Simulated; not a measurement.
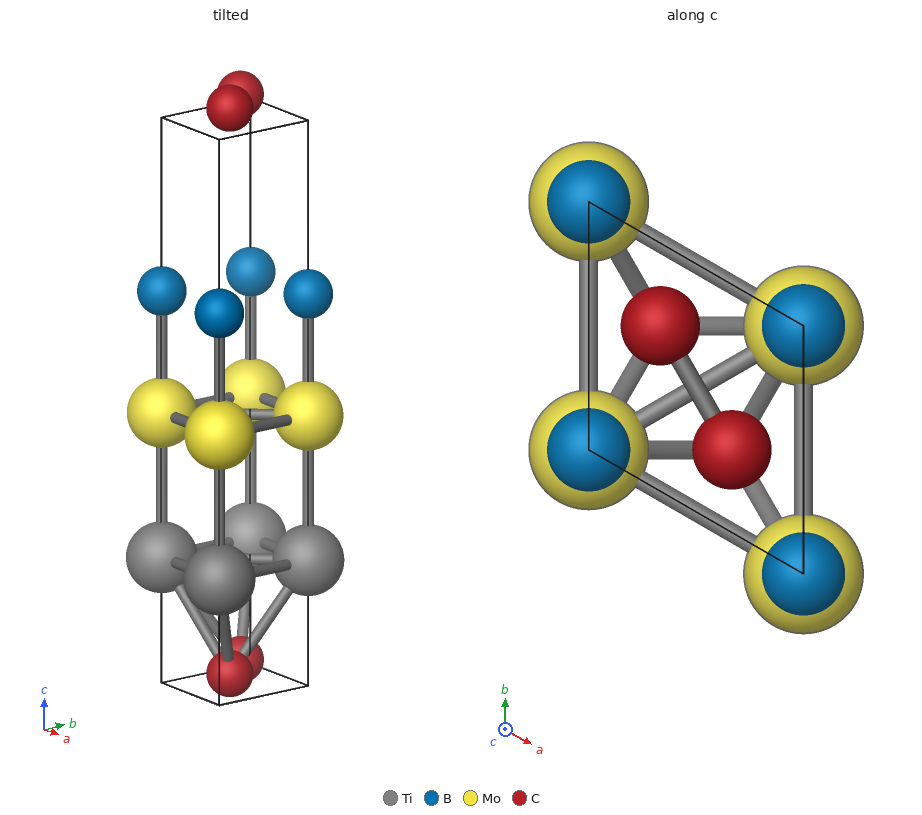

The crystal in a ball-and-stick representation, seen slightly off an axis and along the c axis. The conventional unit cell is drawn as a box. Cell: a = 2.61 Å, b = 2.61 Å, c = 10.14 Å, α = 90.00°, β = 90.00°, γ = 120.00°.

It goes back to a random cell made by a generator, so it need not be a real form of the compound. Earlier steps of the study may have refined or changed the cell and positions. It was run through an electronic-structure code as a DFT input.

Q: What structure is drawn here?

A: Formula: TiBMoC$_{2}$. The symmetry is that of P6mm (No. 183), on a primitive hexagonal lattice. Cell content: 1 Ti, 1 B, 1 Mo, 2 C, that is 1 formula unit. Ti is linked to six Ti, six C and one Mo (about 2.6 Å to Ti, 2.5 Å to C, 2.6 Å to Mo). The B atoms are each bonded to one Mo at about 2.2 Å. Mo is coordinated by six Mo, one Ti and one B (about 2.6 Å to Mo, 2.6 Å to Ti, 2.2 Å to B). Around each C lie three Ti and three C (about 2.5 Å to Ti, 1.5 Å to C). The bonds build TiBMoC2 layers parallel to (001).

Electronic-structure method: DFT PBE, scalar-relativistic, plane waves, PAW. Parameters: 420 eV cutoff, an 18×18×4 k-point grid, Gaussian smearing of 0.1 eV, no spin polarisation.

Q: Predict the gap.

A: A metal: bands cross the Fermi level.

Q: State the Bader charges by element.

A: Ti +0.66 e; B -0.11 e; Mo -0.14 e; C -0.20 e.

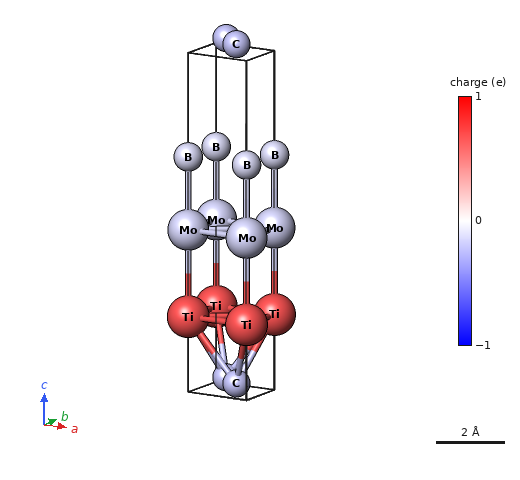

The atoms coloured by those charges. The run's cell of 5 atoms is drawn, so axes and origin can differ from the first picture.

Q: Can this geometry be taken as optimised?

A: Yes. All forces vanish to within 0.01 eV/Å. The pressure is 0.0 GPa, close to zero.

The PBE single point behind this (5 atoms in its input) took 65 s of wall time on one thread of Arm Neoverse V2, with a peak memory of 0.48 GiB. The command was `dft run input.yaml --threads 1 --pin off --max-ram 2560MiB --backend cpu --events-out ev --progress --plain --runs-dir out`. The host was shared with other jobs. The program was a development build.
